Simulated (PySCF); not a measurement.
CHN: polarizability calculation

The run: polarizability calculation of CHN (hydrogen isocyanide), SMILES [C-]#[NH+]. Method and program: HF/cc-pVDZ, RHF (PySCF 2.14.0).

The geometry comes from this level: GFN2-xTB.

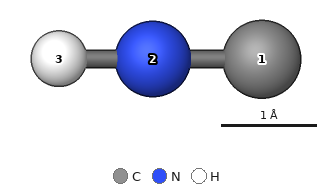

The structure (ball-and-stick view, seen on its broad side; atoms are numbered from 1 in the order of the input). Bond lengths as drawn: C–N 1.16 Å and H–N 1.00 Å.

## Input (input.py)
```python
import numpy
from pyscf import gto, scf
from pyscf.prop.polarizability import rhf

molecule = gto.Mole()
molecule.atom = 'C -0.621730 0.881050 -0.240870; N 0.030280 -0.042450 0.011770; H 0.591450 -0.838600 0.229100'
molecule.charge = 0
molecule.verbose = 3
molecule.spin = 0
molecule.basis = 'cc-pvdz'
molecule.max_memory = 40
molecule.build()

hf = scf.RHF(molecule)
hf.conv_tol = 1e-08
hf.max_cycle = 60
hf.direct_scf_tol = 1e-13
hf.kernel()

e_tot = hf.e_tot
print('E = %.10f Eh' % e_tot)
pol = rhf.Polarizability(hf)
alpha = pol.polarizability()
print('isotropic polarizability %.4f bohr^3' % (numpy.trace(alpha) / 3))
alpha_w = pol.polarizability_with_freq(freq=0.0774)
beta = pol.hyper_polarizability()
```

Run on 1 thread of Intel Xeon @ 2.70GHz, 189 GiB of memory available, shared host.

Launched with:
```bash
OMP_NUM_THREADS=1 python input.py
```

## Log
```
converged SCF energy = -92.8663390314857
E = -92.8663390315 Eh
isotropic polarizability 12.7226 bohr^3
```

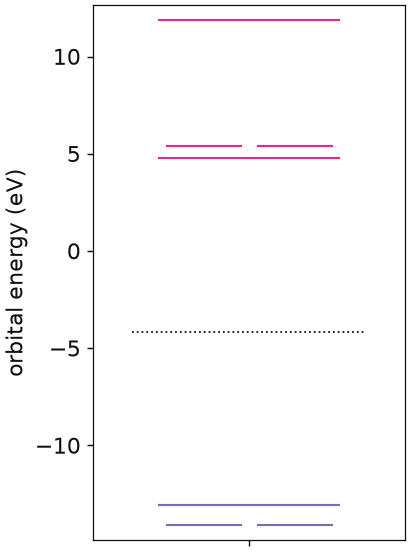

Orbital energies near the frontier; the dotted line parts filled from empty levels, and levels within 0.02 eV of each other stand side by side. Highest filled −13.08 eV, lowest empty 4.76 eV, 17.84 eV apart.

## Results in brief

- outcome: converged
- total energy: −92.866339 hartree
- basis functions: 33
- HOMO: −13.08 eV
- LUMO: 4.76 eV
- dipole moment: 2.94 D
- wall time: 4.5 s
- peak memory: 0.11 GiB
